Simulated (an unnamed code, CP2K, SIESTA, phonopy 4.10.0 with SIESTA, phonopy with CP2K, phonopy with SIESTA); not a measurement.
# BaSi3 (Pm-3m): frozen phonons in the unit cell, part 2 of 3

Aim: the zone-centre modes of BaSi3 (Pm-3m) from the forces on displaced atoms, in more than one program.

unnamed code; DFT PBEsol, scalar-relativistic, plane waves, PAW (first level; the others are named where they enter).

So far. Step 2 (A first look): No gap opens on this mesh, so smearing is kept; the start stands at -8.2 GPa. Step 5 (Tight relaxation): The pressure is down to 0.004 GPa, small enough for phonons.

The structure was built from a prototype and need not be the compound's stable phase.

**6. Reference phonons by linear response**

Linear response needs no supercell and no finite shift, so it serves as the reference.

The input, input.yaml:

```yaml
crystal:
  lattice:
    - [4.4078759662, 0.0, 0.0]
    - [0.0, 4.4078759662, 0.0]
    - [0.0, 0.0, 4.4078759662]
  atoms:
    - { symbol: Ba, position: [0.0, 0.0, 0.0] }
    - { symbol: Si, position: [0.0, 0.5, 0.5] }
    - { symbol: Si, position: [0.5, 0.0, 0.5] }
    - { symbol: Si, position: [0.5, 0.5, 0.0] }
kpoints:
  mp_grid: { grid: [10, 10, 10] }
hamiltonian:
  xc: pbesol
scf:
  occupations: { method: fermi_dirac, width: 0.1 }
output:
  eigenvalues: true
phonons:
  method: dfpt
```

Launch:

```bash
dft run input.yaml --threads 2 --pin off --max-ram 5120MiB --backend cpu --events-out ev --progress --plain --runs-dir out
```

Numbers of over 12 decimals in the logs are rounded to 6 here.

The log of the run:

```text
zone centre: on kpoints.mp_grid the ground state, and the responses unless they are solved on pairs of k-points, stand on 216 of the mesh's 1000 k-points, reduced under 8 symmetry operations, with k and −k counted as one. Each operation leaves every solved displacement unchanged or reverses it
[...]
Crystal: 4 atoms, lattice volume = 85.642 Å³
Basis set: ecut = 420 eV, 1743 PW (Γ), exchange–correlation on 60×60×60 points (8 copies of the dense FFT grid, shifted against one another)
Bands: 15, of which v1, the nominal top of the filled ones, is band 11 counted from 1 (10 counted from 0)
Symmetry: 48 space group operations
k-points: 216 of 1000 (irreducible under 8 space group operations)
[...]
SCF iter   1: F=—  HF=-7726.080428 eV  |F-HF|=—  |Δ(HF+E_count)|=         —  Δρ=1.90e-3  dr2=5.19e-3  ethr=1.77e-3  ⟨swp⟩=6.2  Hψ=20525  notcnv=0
[...]
SCF iter   8: F=-7726.079447 eV  HF=-7726.079447 eV  |F-HF|=9.09e-13  |Δ(HF+E_count)|=  7.28e-12  Δρ=2.41e-8  dr2=1.18e-12  ethr=1.00e-12  ⟨swp⟩=5.9  Hψ=14980  notcnv=0
the search or the solves at the SCF's close seem to have found levels that the self-consistency loop had missed (the run counts 2). By its estimate they hold under 1e-12 electrons; where the run keeps them, the occupations were computed again with them
SCF 1 converged in 8 iterations: F = -7726.079447 eV  dr2 = 1.18e-12
[...]
DFPT response loops at Γ: preconditioner auto → Kerker (q_TF=auto, 2.175 Å⁻¹) (partly filled bands, converged f_vac=0.000); β = 1.00, the filter's whole step (`scf.mixing.beta` (0.50) is not read by the response loops under this deck's `scf.mixing.preconditioner`; to damp them name `kerker` or `kerker_dos`, under which they read `scf.mixing.beta`, and type it under 1.00, their step now; both keys bind the ground state too); Broyden in place of MSR1
SCF converged after 8 iterations
Free energy (F): -7726.079447 eV
[...]
Internal energy: -7726.027303 eV  (E = F + TS)
E sigma→0 (E₀):  -7726.053375 eV
Entropy (-TS):   -0.052144 eV (-13.036 meV/atom)
Fermi energy:    8.985610 eV
[...]
--- Band table (eV; the first three rows and the last of 216) ---
  k-point 0: bands = [... 7 lower, 7.1260, 7.1260, 7.1260, 10.5604, 10.5604, 10.5604, 11.8336, 11.8336]
  k-point 1: bands = [... 7 lower, 7.0791, 7.0791, 7.2025, 9.9509, 10.1728, 10.1728, 11.8889, 12.3024]
  k-point 2: bands = [... 7 lower, 6.9378, 6.9378, 7.5333, 8.9899, 9.7348, 9.7348, 12.0490, 12.5912]
  k-point 215: bands = [... 7 lower, 4.2886, 7.7689, 7.7689, 7.7689, 13.5334, 13.8353, 13.8353, 13.8353]
--- Phonons (Γ-DFPT): 3 representative perturbations + reference, on 216 of 1000 k-points (Σ response iterations 9) ---
  k mesh reduced under 8 symmetry operations, with k and −k counted as one. Each operation leaves every solved displacement unchanged or reverses it
  ASR residual: 3.172e-5 → 0.000e0 eV/Å²; symmetrization residual: 7.749e-7 eV/Å²
  ASR residual per site (eV/Å²): 3.15e-5 3.17e-5 3.17e-5 3.17e-5
  Γ frequencies (cm⁻¹): -231.17 -231.17 -231.17 0.00 0.00 0.00 186.35 186.35 186.35 240.59 240.59 240.59
  non-analytic LO–TO correction: not included (Born effective charges unavailable; polar crystals: no LO–TO splitting at Γ)
```

Elapsed: 36 s, on 2 threads of Arm Neoverse V2, shared host; peak memory 1.5 GiB.

Worked out from the results:

| Item | Value |
| --- | --- |
| sum-rule residual before enforcement | 3.17e-5 eV/Å² |
| highest optical zone-centre mode (no LO-TO term) | 240.6 cm⁻¹ |
| lowest optical zone-centre mode | -231.2 cm⁻¹ |

No LO-TO term; unit eigenvectors of the mass-weighted matrix. The modes at Γ (shares of kinetic energy by element, %) (negative means imaginary):

```tsv
mode	frequency (cm⁻¹)	symmetry	Ba %	Si %
1	-231.2	T1u	4	96
2	-231.2	T1u	4	96
3	-231.2	T1u	4	96
4	0.0	T1u	62	38
5	0.0	T1u	62	38
6	0.0	T1u	62	38
7	186.4	T2u	0	100
8	186.4	T2u	0	100
9	186.4	T2u	0	100
10	240.6	T1u	34	66
11	240.6	T1u	34	66
12	240.6	T1u	34	66
```

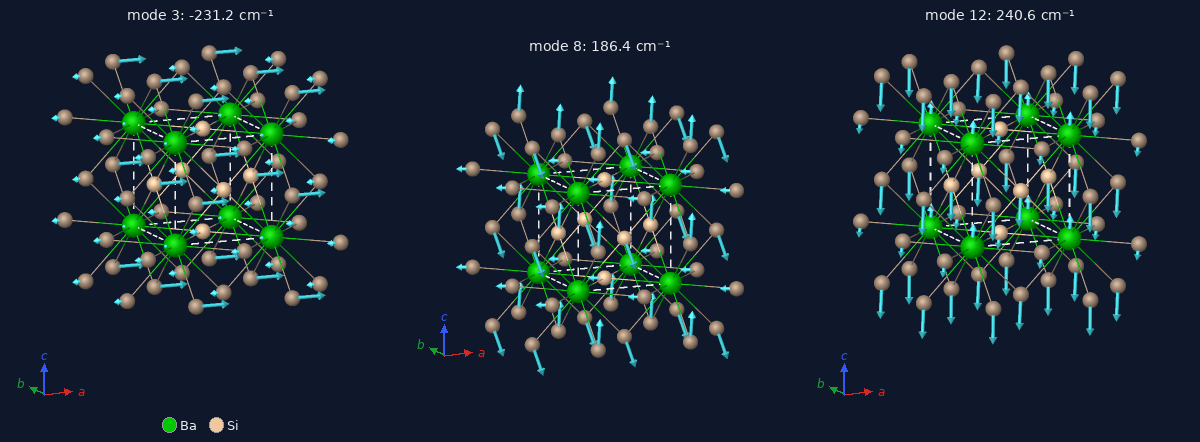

Displacement patterns of modes 3, 8 and 12 at Γ; arrows are exaggerated. Some periodic images of atoms are drawn too.

The lowest optical mode at Γ is imaginary, 231i cm⁻¹.

**7. The level's own cell, SIESTA PBEsol SZP**

A level has its own equilibrium cell, which is sought here; levels that aren't relaxed below take the first one's cell. Strictly confined atomic orbitals (SZP) keep the basis small; forces then carry an error of the basis and a ripple from the real-space grid.

This step: DFT PBEsol, numerical atomic orbitals (SZP), PseudoDojo norm-conserving pseudopotentials converted to PSML (SIESTA 5.4.2).

The input, relax.py:

```python
import os
import numpy as np
from ase.io import read, write
from ase.units import Rydberg
from ase.calculators.siesta import Siesta
from ase.calculators.siesta.parameters import Species
from ase.constraints import FixSymmetry
from ase.optimize import BFGS
from ase.filters import FrechetCellFilter

def calculator(label):
    return Siesta(label='siesta', directory=label, command='mpirun -n 2 siesta < PREFIX.fdf > PREFIX.out', xc='PBEsol', basis_set='SZP',
                  energy_shift=0.02 * Rydberg, mesh_cutoff=800 * Rydberg, spin='non-polarized', pseudo_path=os.path.abspath('pseudo'), symlink_pseudos=True,
                  species=[Species(symbol=e, basis_set='SZP', pseudopotential=e + '.psml') for e in ['Ba', 'Si']],
                  fdf_arguments={'kgrid.MonkhorstPack': ['10 0 0 0.0', '0 10 0 0.0', '0 0 10 0.0'], 'SCF.DM.Tolerance': 1e-6, 'MaxSCFIterations': 200, 'SCF.MustConverge': True,
                                 'ElectronicTemperature': '0.1 eV', 'SCF.Mixer.Weight': 0.2, 'SCF.Mixer.History': 8, 'Diag.ParallelOverK': True,
                                 'Grid.CellSampling': ['0.5 0.5 0.0', '0.5 0.0 0.5', '0.0 0.5 0.5']})

atoms = read('POSCAR')
atoms.set_constraint(FixSymmetry(atoms, symprec=1e-3))
atoms.calc = calculator('relax')
opt = BFGS(FrechetCellFilter(atoms), trajectory='relax.traj')
if not opt.run(fmax=0.002, steps=80):
    raise RuntimeError('relaxation not converged')
print('cell', atoms.cell.cellpar().round(4), 'volume per atom', round(atoms.get_volume() / len(atoms), 4))
```

The input, POSCAR:

```
Ba Si
 1.0000000000000000
     4.4078759662406055   -0.0000000000000000    0.0000000000000000
    -0.0000000000000000    4.4078759662406055    0.0000000000000000
     0.0000000000000000    0.0000000000000000    4.4078759662406055
 Ba  Si 
   1   3
Direct
  0.0000000000000000 -0.0000000000000000 -0.0000000000000000
 -0.0000000000000000  0.5000000000000000  0.5000000000000000
  0.5000000000000000  0.0000000000000000  0.5000000000000000
  0.5000000000000000  0.5000000000000000  0.0000000000000000
```

Launch:

```bash
python relax.py
```

The log of the run:

```text
[clock times left out]
Step          Energy          fmax
BFGS:    0    -1104.188138        0.433321
BFGS:    1    -1104.195705        0.384237
BFGS:    2    -1104.224823        0.024665
BFGS:    3    -1104.224939        0.000996
cell [ 4.4722  4.4722  4.4722 90.     90.     90.    ] volume per atom 22.362
```

Step by step:

```tsv
step	energy less that of the first step (eV)	volume (Å³)
1	0.0000	85.64
2	-0.0076	86.04
3	-0.0367	89.23
4	-0.0368	89.45
```

```tsv
conventional cell, symmetrised	before	after	change
a (Å)	4.408	4.472	+1.5 %
b (Å)	4.408	4.472	+1.5 %
c (Å)	4.408	4.472	+1.5 %
volume (Å³/atom)	21.41	22.36	+4.4 %
```

Final coordinates:

```cif
data_structure
_symmetry_space_group_name_H-M 'P 1'
_symmetry_Int_Tables_number 1
_cell_length_a 4.4722
_cell_length_b 4.4722
_cell_length_c 4.4722
_cell_angle_alpha 90.000
_cell_angle_beta 90.000
_cell_angle_gamma 90.000
_cell_volume 89.45
loop_
_atom_site_label
_atom_site_type_symbol
_atom_site_fract_x
_atom_site_fract_y
_atom_site_fract_z
_atom_site_occupancy
Ba1 Ba 0.00000 0.00000 0.00000 1
Si2 Si 0.00000 0.50000 0.50000 1
Si3 Si 0.50000 0.00000 0.50000 1
Si4 Si 0.50000 0.50000 0.00000 1
```

Numbers from this step:

| Quantity | Value |
| --- | --- |
| volume per atom | 22.36 Å³ |

Its volume is 4.4 % above that of the first level, more than one functional should allow: the basis or the potentials of one of the two are at fault.

**8. Displaced cells, SIESTA PBEsol SZP (own cell)**

At the zone centre all cells move alike, so single atoms of the unit cell are moved, by 0.03 Å along the few directions that symmetry leaves unlike.

The input, forces.py:

```python
import os
import numpy as np
from ase.io import read, write
from ase.units import Rydberg
from ase.calculators.siesta import Siesta
from ase.calculators.siesta.parameters import Species
from glob import glob

def calculator(label):
    return Siesta(label='siesta', directory=label, command='mpirun -n 2 siesta < PREFIX.fdf > PREFIX.out', xc='PBEsol', basis_set='SZP',
                  energy_shift=0.02 * Rydberg, mesh_cutoff=800 * Rydberg, spin='non-polarized', pseudo_path=os.path.abspath('pseudo'), symlink_pseudos=True,
                  species=[Species(symbol=e, basis_set='SZP', pseudopotential=e + '.psml') for e in ['Ba', 'Si']],
                  fdf_arguments={'kgrid.MonkhorstPack': ['10 0 0 0.0', '0 10 0 0.0', '0 0 10 0.0'], 'SCF.DM.Tolerance': 1e-6, 'MaxSCFIterations': 200, 'SCF.MustConverge': True,
                                 'ElectronicTemperature': '0.1 eV', 'SCF.Mixer.Weight': 0.2, 'SCF.Mixer.History': 8, 'Diag.ParallelOverK': True,
                                 'Grid.CellSampling': ['0.5 0.5 0.0', '0.5 0.0 0.5', '0.0 0.5 0.5']})

forces = []
for name in sorted(glob('POSCAR-*')):
    atoms = read(name, format='vasp')
    atoms.calc = calculator(name.replace('POSCAR', 'disp'))
    forces.append(atoms.get_forces())
    print(name, 'energy', round(atoms.get_potential_energy(), 6), 'eV  largest force', round(float(abs(forces[-1]).max()), 5), 'eV/A', flush=True)
np.save('forces.npy', np.array(forces))
```

The input, POSCAR:

```
Ba Si
 1.0000000000000000
     4.4722256000000016    0.0000000000000000    0.0000000000000000
     0.0000000000000000    4.4722256000000016    0.0000000000000000
     0.0000000000000000    0.0000000000000000    4.4722256000000016
 Ba  Si 
   1   3
Direct
  0.0000000000000000  0.0000000000000000  0.0000000000000000
  0.0000000000000000  0.4999999999999999  0.4999999999999999
  0.4999999999999999  0.0000000000000000  0.4999999999999999
  0.4999999999999999  0.4999999999999999  0.0000000000000000
```

The input, displace.py:

```python
import phonopy
from phonopy.interface.calculator import read_crystal_structure, write_supercells_with_displacements

cell, info = read_crystal_structure('POSCAR', interface_mode='vasp')
ph = phonopy.Phonopy(cell, supercell_matrix=[1, 1, 1], primitive_matrix='P')
ph.generate_displacements(distance=0.03)
write_supercells_with_displacements('vasp', ph.supercell, ph.supercells_with_displacements)
ph.save('phonopy_disp.yaml')
print(len(ph.supercells_with_displacements), 'displaced supercells of', len(ph.supercell), 'atoms')
```

Launch:

```bash
python displace.py
python forces.py
```

The log of the run:

```text
POSCAR-001 energy -1104.163839 eV  largest force 0.35627 eV/A
POSCAR-002 energy -1104.169634 eV  largest force 0.13231 eV/A
```

Numbers from this step:

- net force left over, by displaced cell: 2.00e-5, 1.70e-4 eV/Å

The largest force components lie between 0.13 and 0.36 eV/Å.

**9. From forces to phonons, SIESTA PBEsol SZP (own cell)**

Forces over shifts give the constants, symmetry fills in the rest, and the drift of the forces is removed so that the acoustic modes vanish at Γ.

The input, phonons.py:

```python
import numpy as np
import phonopy

ph = phonopy.load('phonopy_disp.yaml', produce_fc=False, is_nac=False)
f = np.load('forces.npy')
ph.forces = f - f.mean(axis=1, keepdims=True)
ph.produce_force_constants()
ph.symmetrize_force_constants()
ph.run_qpoints([[0, 0, 0]])
print('THz', np.round(ph.qpoints.frequencies[0], 3))
ph.set_irreps([0, 0, 0], degeneracy_tolerance=0.05)
ph.show_irreps()
```

Launch:

```bash
python phonons.py
```

The log of the run:

```text
THz [-7.514 -7.514 -7.514  0.     0.     0.     6.341  6.341  6.341  8.179
  8.179  8.179]

-------------------------------
  Irreducible representations
-------------------------------
q-point: [0. 0. 0.]
Point group: m-3m
Point group at q-point: m-3m

Original rotation matrices:

     1         2         3         4         5         6
 --------  --------  --------  --------  --------  --------
  1  0  0  -1  0  0   0 -1  0   0  1  0  -1  0  0   1  0  0
  0  1  0   0 -1  0   1  0  0  -1  0  0   0 -1  0   0  1  0
  0  0  1   0  0 -1   0  0  1   0  0 -1   0  0  1   0  0 -1

     7         8         9        10        11        12
 --------  --------  --------  --------  --------  --------
  0  1  0   0 -1  0   1  0  0  -1  0  0   0 -1  0   0  1  0
 -1  0  0   1  0  0   0 -1  0   0  1  0  -1  0  0   1  0  0
  0  0  1   0  0 -1   0  0 -1   0  0  1   0  0 -1   0  0  1

    13        14        15        16        17        18
 --------  --------  --------  --------  --------  --------
 -1  0  0   1  0  0   0  1  0   0 -1  0   0  0  1   0  0 -1
  0  1  0   0 -1  0   1  0  0  -1  0  0   1  0  0  -1  0  0
  0  0 -1   0  0  1   0  0 -1   0  0  1   0  1  0   0 -1  0

    19        20        21        22        23        24
 --------  --------  --------  --------  --------  --------
  0  0  1   0  0 -1   0  0  1   0  0 -1   0  0  1   0  0 -1
  0 -1  0   0  1  0  -1  0  0   1  0  0   0  1  0   0 -1  0
  1  0  0  -1  0  0   0 -1  0   0  1  0  -1  0  0   1  0  0

    25        26        27        28        29        30
 --------  --------  --------  --------  --------  --------
  0  0 -1   0  0  1   0  0 -1   0  0  1   0  0 -1   0  0  1
  1  0  0  -1  0  0   0 -1  0   0  1  0  -1  0  0   1  0  0
  0 -1  0   0  1  0  -1  0  0   1  0  0   0  1  0   0 -1  0

    31        32        33        34        35        36
 --------  --------  --------  --------  --------  --------
  0  0 -1   0  0  1   0  1  0   0 -1  0   1  0  0  -1  0  0
[...]
37        38        39        40        41        42
 --------  --------  --------  --------  --------  --------
[...]
43        44        45        46        47        48
 --------  --------  --------  --------  --------  --------
[...]
Transformation matrix:

 1.000  0.000  0.000
 0.000  1.000  0.000
 0.000  0.000  1.000

Rotation matrices after transformation matrix:

     E         i        C4        S4       C4^2       sgh
 --------  --------  --------  --------  --------  --------
[...]
C4        S4       C4^2       sgh       C2        sgd
 --------  --------  --------  --------  --------  --------
[...]
C4^2       sgh       C2        sgd       C3        S6
 --------  --------  --------  --------  --------  --------
[...]
C2        sgd       C3        S6        C4        S4
 --------  --------  --------  --------  --------  --------
[...]
C3        S6        C2        sgd       C3        S6
 --------  --------  --------  --------  --------  --------
[...]
C4        S4        C3        S6        C4        S4
 --------  --------  --------  --------  --------  --------
[...]
0  1  0   0 -1  0   0  0  1   0  0 -1   0  0  1   0  0 -1
  1  0  0  -1  0  0   1  0  0  -1  0  0   0 -1  0   0  1  0

    C3        S6        C2        sgd       C3        S6
 --------  --------  --------  --------  --------  --------
  0 -1  0   0  1  0  -1  0  0   1  0  0   0 -1  0   0  1  0
  0  0  1   0  0 -1   0  0  1   0  0 -1   0  0 -1   0  0  1
 -1  0  0   1  0  0   0  1  0   0 -1  0   1  0  0  -1  0  0

    C2        sgd       C3        S6        C4        S4
 --------  --------  --------  --------  --------  --------
 -1  0  0   1  0  0   0  1  0   0 -1  0   1  0  0  -1  0  0
  0  0 -1   0  0  1   0  0 -1   0  0  1   0  0 -1   0  0  1
  0 -1  0   0  1  0  -1  0  0   1  0  0   0  1  0   0 -1  0

Character table:

  1 (  -7.514): T1u
    ( 3,   0.0) ( 3, 180.0) ( 1,   0.0) ( 1, 180.0) ( 1, 180.0) ( 1,   0.0)
    ( 1,   0.0) ( 1, 180.0) ( 1, 180.0) ( 1,   0.0) ( 1, 180.0) ( 1,   0.0)
    ( 1, 180.0) ( 1,   0.0) ( 1, 180.0) ( 1,   0.0) ( 0,   0.0) ( 0,   0.0)
    ( 1, 180.0) ( 1,   0.0) ( 0,   0.0) ( 0,   0.0) ( 1,   0.0) ( 1, 180.0)
    ( 0,   0.0) ( 0,   0.0) ( 1, 180.0) ( 1,   0.0) ( 0,   0.0) ( 0,   0.0)
    ( 1,   0.0) ( 1, 180.0) ( 0,   0.0) ( 0,   0.0) ( 1,   0.0) ( 1, 180.0)
    ( 0,   0.0) ( 0,   0.0) ( 1, 180.0) ( 1,   0.0) ( 0,   0.0) ( 0,   0.0)
    ( 1, 180.0) ( 1,   0.0) ( 0,   0.0) ( 0,   0.0) ( 1,   0.0) ( 1, 180.0)

  4 (  -0.000): T1u
    ( 3,   0.0) ( 3, 180.0) ( 1,   0.0) ( 1, 180.0) ( 1, 180.0) ( 1,   0.0)
    ( 1,   0.0) ( 1, 180.0) ( 1, 180.0) ( 1,   0.0) ( 1, 180.0) ( 1,   0.0)
    ( 1, 180.0) ( 1,   0.0) ( 1, 180.0) ( 1,   0.0) ( 0,   0.0) ( 0,   0.0)
    ( 1, 180.0) ( 1,   0.0) ( 0,   0.0) ( 0,   0.0) ( 1,   0.0) ( 1, 180.0)
    ( 0,   0.0) ( 0,   0.0) ( 1, 180.0) ( 1,   0.0) ( 0,   0.0) ( 0,   0.0)
    ( 1,   0.0) ( 1, 180.0) ( 0,   0.0) ( 0,   0.0) ( 1,   0.0) ( 1, 180.0)
    ( 0,   0.0) ( 0,   0.0) ( 1, 180.0) ( 1,   0.0) ( 0,   0.0) ( 0,   0.0)
    ( 1, 180.0) ( 1,   0.0) ( 0,   0.0) ( 0,   0.0) ( 1,   0.0) ( 1, 180.0)

  7 (   6.341): T2u
[...]
10 (   8.179): T1u
    ( 3,   0.0) ( 3, 180.0) ( 1,   0.0) ( 1, 180.0) ( 1, 180.0) ( 1,   0.0)
    ( 1,   0.0) ( 1, 180.0) ( 1, 180.0) ( 1,   0.0) ( 1, 180.0) ( 1,   0.0)
    ( 1, 180.0) ( 1,   0.0) ( 1, 180.0) ( 1,   0.0) ( 0,   0.0) ( 0,   0.0)
    ( 1, 180.0) ( 1,   0.0) ( 0,   0.0) ( 0,   0.0) ( 1,   0.0) ( 1, 180.0)
    ( 0,   0.0) ( 0,   0.0) ( 1, 180.0) ( 1,   0.0) ( 0,   0.0) ( 0,   0.0)
    ( 1,   0.0) ( 1, 180.0) ( 0,   0.0) ( 0,   0.0) ( 1,   0.0) ( 1, 180.0)
    ( 0,   0.0) ( 0,   0.0) ( 1, 180.0) ( 1,   0.0) ( 0,   0.0) ( 0,   0.0)
    ( 1, 180.0) ( 1,   0.0) ( 0,   0.0) ( 0,   0.0) ( 1,   0.0) ( 1, 180.0)
```

Worked out from the results:

- highest optical zone-centre mode (no LO-TO term): 272.8 cm⁻¹
- lowest optical zone-centre mode: -250.6 cm⁻¹

No LO-TO term; unit eigenvectors of the mass-weighted matrix. Modes at Γ, with each element's share of the kinetic energy (negative means imaginary):

```tsv
mode	frequency (cm⁻¹)	symmetry	Ba %	Si %
1	-250.6	T1u	3	97
2	-250.6	T1u	3	97
3	-250.6	T1u	3	97
4	0.0	T1u	62	38
5	0.0	T1u	62	38
6	0.0	T1u	62	38
7	211.5	T2u	0	100
8	211.5	T2u	0	100
9	211.5	T2u	0	100
10	272.8	T1u	35	65
11	272.8	T1u	35	65
12	272.8	T1u	35	65
```

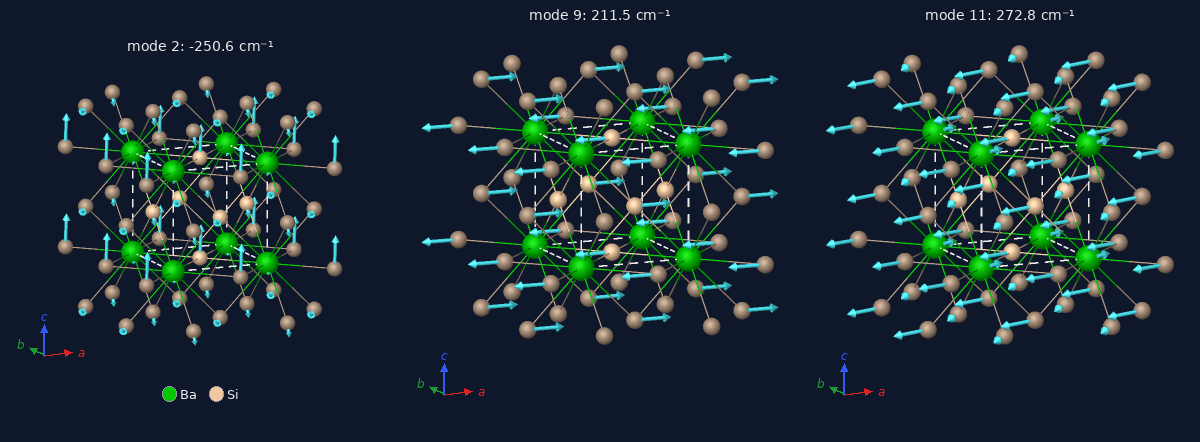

Displacement patterns of modes 2, 9 and 11 at Γ; arrows are exaggerated. Some periodic images of atoms are drawn too.

The highest optical mode goes from 241 cm⁻¹ in the first level to 273 cm⁻¹, in a cell 4.4 % larger.

**10. The two compared: unnamed-code PBEsol and SIESTA PBEsol SZP (own cell)**

Both runs label their modes, so like is set beside like.

The SIESTA run has an energy shift of 0.02 Ry.

Worked out from the results:

| Quantity | Value |
| --- | --- |
| root-mean-square difference | 26.1 cm⁻¹ |
| largest difference | 32.2 cm⁻¹ |

Optical modes, paired by symmetry label. Frequencies side by side, by row:

```tsv
q (reciprocal lattice)	mode	unnamed-code PBEsol (cm⁻¹)	SIESTA PBEsol SZP (own cell) (cm⁻¹)
0 0 0	1	-231.2	-250.6
0 0 0	2	-231.2	-250.6
0 0 0	3	-231.2	-250.6
0 0 0	7	186.4	211.5
0 0 0	8	186.4	211.5
0 0 0	9	186.4	211.5
0 0 0	10	240.6	272.8
0 0 0	11	240.6	272.8
0 0 0	12	240.6	272.8
```

The largest difference on the solved modes is 32.2 cm⁻¹, 13 % of the first level's highest frequency, on a mode that goes from 241 to 273 cm⁻¹.

[end of part 2 of 3]

[Host names and launcher messages were left out of these logs when they were recorded.]

[Logs are printed without paths, hosts, clocks, repeated set-up lines and the standing remarks that a program may print on its own settings, such as how far it seeks lower states.]

[Hosts, paths, dates, database ids (printed as entryN), source tags and the programs' standing remarks are cut or masked in the printed files.]
